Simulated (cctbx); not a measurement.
# Structure factors of SiC: free atoms against the crystal

SiC in the cubic space group F4̄3m, with a = 4.389 Å. Static structure factors of the conventional cell, from a PBE density from GPAW (a 550 eV cutoff and 7 × 7 × 7 k-points), are set against those of free spherical atoms at the same places. The geometry is the one relaxed with PBE.

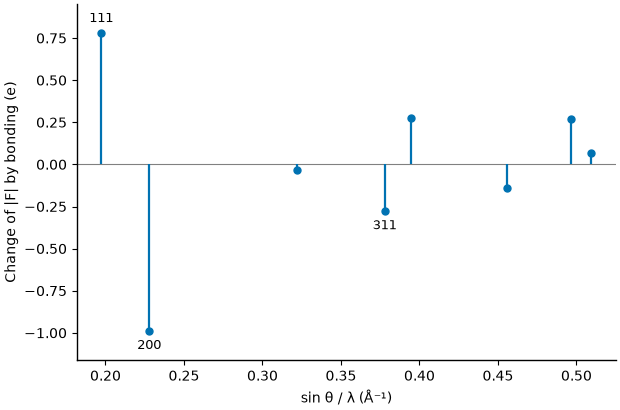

Among the reflections shown the largest change is on 200: |F| goes from 23.98 to 22.99 e, a change of −4.1 %. Past 0.32 Å⁻¹ no reflection shown changes by more than 0.28 e. Bonding rearranges the outer electrons, which are spread out and therefore scatter to small angles alone.

```
reflection  d (Å)  free atoms (e)  crystal (e)  change (e)
       111  2.534           41.55        42.33       0.778
       200  2.195           23.98        22.99      −0.990
       220  1.552           41.28        41.25      −0.032
       311  1.323           30.71        30.44      −0.279
       222  1.267           21.04        21.32       0.277
       400  1.097           33.72        33.58      −0.138
       331  1.007           25.92        26.18       0.267
       420  0.981           17.85        17.92       0.069
```

Values given without a source come from calculations.

Wall times in the study that this comes from, which may hold more runs than are used here (SiC), on shared hosts:

| program | run | level | atoms | k-mesh | cutoff | hardware | wall time |
| --- | --- | --- | --- | --- | --- | --- | --- |
| GPAW | SCF and density | PBE | 2 | 7×7×7 | 550 eV | 4 MPI ranks of Intel Xeon Platinum 8488C (Sapphire Rapids) | 5.2 s |
| cctbx | structure factors | – | – | – | – | 1 thread of Intel Xeon Platinum 8488C (Sapphire Rapids) | 0.27 s |

Each time is that of one step. Some steps read the files of earlier runs, which need not all be listed here.
